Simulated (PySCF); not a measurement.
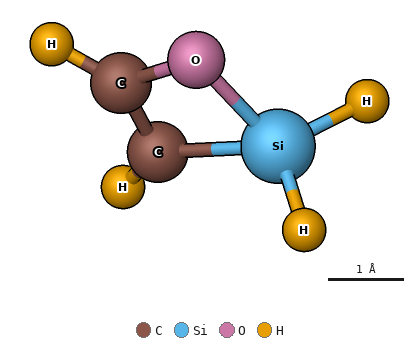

The structure as given in the input (ball-and-stick view, seen at a tilt).

Calculation of the molecule and its ions, with input and output: C2H4OSi

- system: C2H4OSi, SMILES C1=C[SiH2]O1
- method: EOM-CCSD/pcseg-1, RHF (PySCF 2.14.0)

The geometry was optimised with HF/pcseg-0.

**Input file (job.py)**
```python
# C1=C[SiH2]O1
import numpy
from pyscf import gto, cc

mol = gto.M(
    atom=[
    ('C', (-0.689087, 0.845376, -0.491758)),
    ('C', (0.204635, 0.850838, 0.495526)),
    ('Si', (0.461412, -1.025706, 0.144634)),
    ('O', (-0.754519, -0.487029, -1.014920)),
    ('H', (-1.323145, 1.583468, -0.940916)),
    ('H', (0.515159, 1.665374, 1.114165)),
    ('H', (1.710528, -1.478286, -0.470849)),
    ('H', (-0.032784, -2.011135, 1.108319)),
],
    basis='pcseg-1',
    verbose=4,
    spin=0,
    max_memory=1860,
)

mf = mol.RHF()
mf.kernel()

mycc = cc.CCSD(mf, frozen=8)
mycc.kernel()
etot = mycc.e_tot
print('E = %.10f Eh' % etot)

e, vec = mycc.eaccsd(nroots=2)
roots = numpy.atleast_1d(e) * 27.211386
print('EOM-EA-CCSD roots (eV)')
for i, w in enumerate(roots, 1):
    print('%3d %10.4f' % (i, w))
```

Launched with:
```bash
OMP_NUM_THREADS=1 python job.py
```

**The program's output**
```
PySCF version 2.14.0

[INPUT] num. atoms = 8
[INPUT] num. electrons = 38
[INPUT] charge = 0
[INPUT] spin (= nelec alpha-beta = 2S) = 0
[INPUT] symmetry False subgroup None
[INPUT] Mole.unit = angstrom
[INPUT] Symbol           X                Y                Z      unit          X                Y                Z       unit  Magmom
[INPUT]  1 C     -0.689087000000   0.845376000000  -0.491758000000 AA   -1.302185705998   1.597529112280  -0.929287939564 Bohr   0.0
[INPUT]  2 C      0.204635000000   0.850838000000   0.495526000000 AA    0.386704105500   1.607850796373   0.936408427601 Bohr   0.0
[INPUT]  3 Si     0.461412000000  -1.025706000000   0.144634000000 AA    0.871942310588  -1.938303424323   0.273318648300 Bohr   0.0
[INPUT]  4 O     -0.754519000000  -0.487029000000  -1.014920000000 AA   -1.425834265781  -0.920351424721  -1.917920838344 Bohr   0.0
[INPUT]  5 H     -1.323145000000   1.583468000000  -0.940916000000 AA   -2.500381673088   2.992320847013  -1.778073546221 Bohr   0.0
[INPUT]  6 H      0.515159000000   1.665374000000   1.114165000000 AA    0.973509420605   3.147100754971   2.105466707576 Bohr   0.0
[INPUT]  7 H      1.710528000000  -1.478286000000  -0.470849000000 AA    3.232429448400  -2.793555673779  -0.889775656025 Bohr   0.0
[INPUT]  8 H     -0.032784000000  -2.011135000000   1.108319000000 AA   -0.061952781268  -3.800494349527   2.094419368652 Bohr   0.0

nuclear repulsion = 154.643015519118
number of shells = 20
number of NR pGTOs = 147
number of NR cGTOs = 80
basis = pcseg-1
ecp = {}

******** <class 'pyscf.scf.hf.RHF'> ********
method = RHF
initial guess = minao
damping factor = 0
level_shift factor = 0
DIIS = <class 'pyscf.scf.diis.CDIIS'>
diis_start_cycle = 1
diis_space = 8
diis_damp = 0
SCF conv_tol = 1e-09
SCF conv_tol_grad = None
SCF max_cycles = 50
direct_scf = True
direct_scf_tol = 1e-13
Set gradient conv threshold to 3.16228e-05
Initial guess from minao.
init E= -442.296269297608
  HOMO = -0.246273664409876  LUMO = 0.0279922018743215  gap/eV = 7.46315
cycle= 1 E= -441.668054087185  delta_E= 0.628  |g|= 0.571  |ddm|=  2.8
  HOMO = -0.342296197591149  LUMO = 0.0778335402346215  gap/eV = 11.43231
cycle= 2 E= -441.73109166668  delta_E= -0.063  |g|= 0.359  |ddm|= 0.718
  HOMO = -0.358804681161601  LUMO = 0.0858344196509866  gap/eV = 12.09925
cycle= 3 E= -441.75585840045  delta_E= -0.0248  |g|= 0.067  |ddm|= 0.298
  HOMO = -0.353465419297887  LUMO = 0.0945972246553675  gap/eV = 12.19241
cycle= 4 E= -441.75725759838  delta_E= -0.0014  |g|= 0.0171  |ddm|= 0.0987
  HOMO = -0.354542087436891  LUMO = 0.0941094658844612  gap/eV = 12.20843
cycle= 5 E= -441.757357593462  delta_E= -0.0001  |g|= 0.00574  |ddm|= 0.0265
  HOMO = -0.354625647443512  LUMO = 0.0935239755369537  gap/eV = 12.19477
cycle= 6 E= -441.75736972972  delta_E= -1.21e-05  |g|= 0.00155  |ddm|= 0.00761
  HOMO = -0.354524867003883  LUMO = 0.0936010597795645  gap/eV = 12.19413
cycle= 7 E= -441.757371725813  delta_E= -2e-06  |g|= 0.000524  |ddm|= 0.00375
  HOMO = -0.354590013380505  LUMO = 0.0935752921977024  gap/eV = 12.19520
cycle= 8 E= -441.757371935543  delta_E= -2.1e-07  |g|= 0.000124  |ddm|= 0.00142
  HOMO = -0.354566168795827  LUMO = 0.0935741109363928  gap/eV = 12.19452
cycle= 9 E= -441.757371945694  delta_E= -1.02e-08  |g|= 4.69e-05  |ddm|= 0.000306
  HOMO = -0.354578474754556  LUMO = 0.0935734578199749  gap/eV = 12.19484
cycle= 10 E= -441.75737194692  delta_E= -1.23e-09  |g|= 1.71e-05  |ddm|= 9.49e-05
  HOMO = -0.354577296938616  LUMO = 0.0935726947345121  gap/eV = 12.19478
cycle= 11 E= -441.757371947172  delta_E= -2.52e-10  |g|= 5.77e-06  |ddm|= 4.62e-05
  HOMO = -0.354577446416939  LUMO = 0.093572634365569  gap/eV = 12.19478
Extra cycle  E= -441.757371947194  delta_E= -2.14e-11  |g|= 2.82e-06  |ddm|= 1.05e-05
converged SCF energy = -441.757371947194

******** <class 'pyscf.cc.ccsd.CCSD'> ********
CC2 = 0
CCSD nocc = 11, nmo = 72
frozen orbitals 8
max_cycle = 50
direct = 0
conv_tol = 1e-07
conv_tol_normt = 1e-05
diis_space = 6
diis_start_cycle = 0
diis_start_energy_diff = 1e+09
Init t2, MP2 energy = -442.292404799982  E_corr(MP2) -0.535032852787932
Init E_corr(CCSD) = -0.535032852793311
cycle = 1  E_corr(CCSD) = -0.544376868786085  dE = -0.00934401599  norm(t1,t2) = 0.0673856
cycle = 2  E_corr(CCSD) = -0.561205082105614  dE = -0.0168282133  norm(t1,t2) = 0.023129
cycle = 3  E_corr(CCSD) = -0.562289541189467  dE = -0.00108445908  norm(t1,t2) = 0.0124145
cycle = 4  E_corr(CCSD) = -0.56519102760232  dE = -0.00290148641  norm(t1,t2) = 0.00540841
cycle = 5  E_corr(CCSD) = -0.565288490152358  dE = -9.746255e-05  norm(t1,t2) = 0.00136525
cycle = 6  E_corr(CCSD) = -0.565127375949834  dE = 0.000161114203  norm(t1,t2) = 0.000510416
cycle = 7  E_corr(CCSD) = -0.565116044930235  dE = 1.13310196e-05  norm(t1,t2) = 0.000127614
cycle = 8  E_corr(CCSD) = -0.56512568577047  dE = -9.64084024e-06  norm(t1,t2) = 5.08337e-05
cycle = 9  E_corr(CCSD) = -0.56512448502059  dE = 1.20074988e-06  norm(t1,t2) = 2.27961e-05
cycle = 10  E_corr(CCSD) = -0.565124995876443  dE = -5.10855853e-07  norm(t1,t2) = 9.30064e-06
cycle = 11  E_corr(CCSD) = -0.565124847481628  dE = 1.48394814e-07  norm(t1,t2) = 3.80565e-06
cycle = 12  E_corr(CCSD) = -0.565124725928152  dE = 1.21553477e-07  norm(t1,t2) = 1.36988e-06
cycle = 13  E_corr(CCSD) = -0.565124722887884  dE = 3.04026804e-09  norm(t1,t2) = 7.66909e-07
```

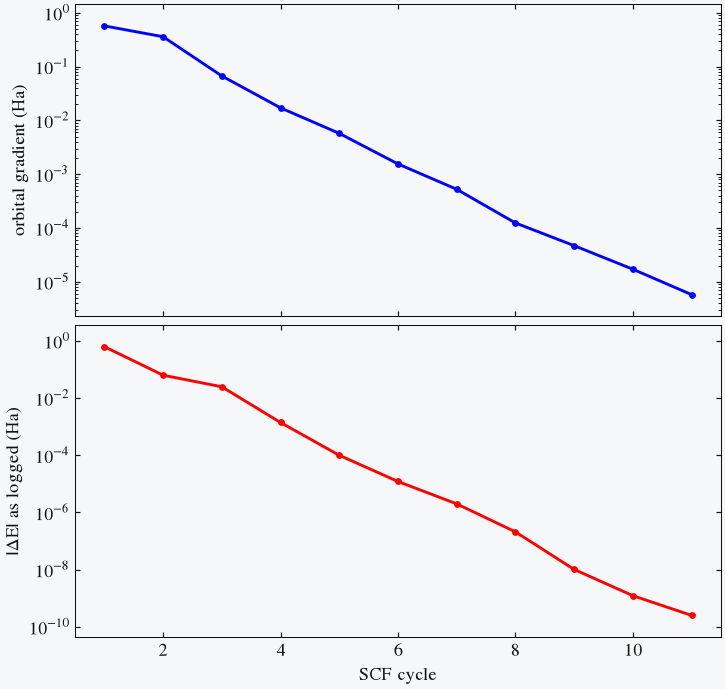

Convergence of the self-consistent field: orbital gradient and size of the energy change against the SCF cycle. The residual falls at every step.

```
CCSD converged
E(CCSD) = -442.3224966700816  E_corr = -0.5651247228878835
E = -442.3224966701 Eh

******** <class 'pyscf.cc.eom_rccsd.EOMEA'> ********
max_space = 20
max_cycle = 50
conv_tol = 1e-07
partition = None
EOM-CCSD root 0 E = 0.06291528693282487  qpwt = 0.978488  conv = True
EOM-CCSD root 1 E = 0.09847175818788953  qpwt = 0.960883  conv = True
EOM-EA-CCSD roots (eV)
  1     1.7120
  2     2.6796
```

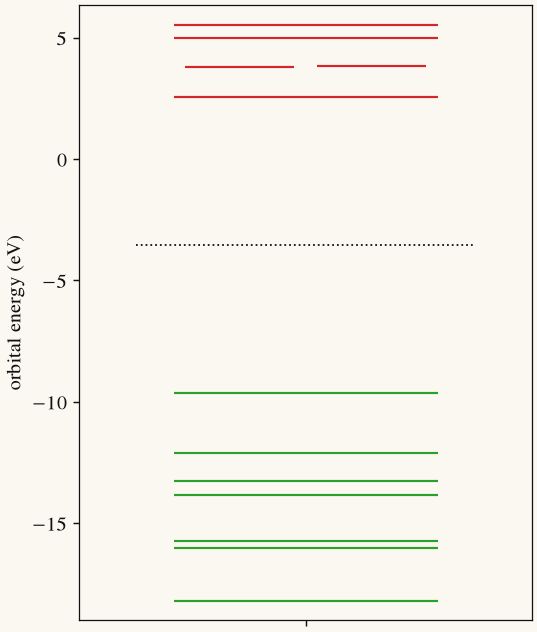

Orbital energies near the frontier (SCF reference); the dotted line parts filled from empty levels, and levels within 0.02 eV of each other stand side by side. Highest filled −9.65 eV, lowest empty 2.55 eV, 12.20 eV apart.

**Key numbers**

| quantity | value |
| --- | --- |
| outcome | converged |
| total energy | −442.322497 hartree |
| SCF energy | −441.757372 hartree |
| correlation energy | −0.565125 hartree |
| basis functions | 80 |
| T1 diagnostic | 0.014 |
| HOMO of the SCF reference | −9.65 eV |
| LUMO of the SCF reference | 2.55 eV |
| hardware | 1 thread of Arm Neoverse V2, 24 GiB of memory available, shared host |
| wall time | 18 s |
| peak memory | 0.54 GiB |
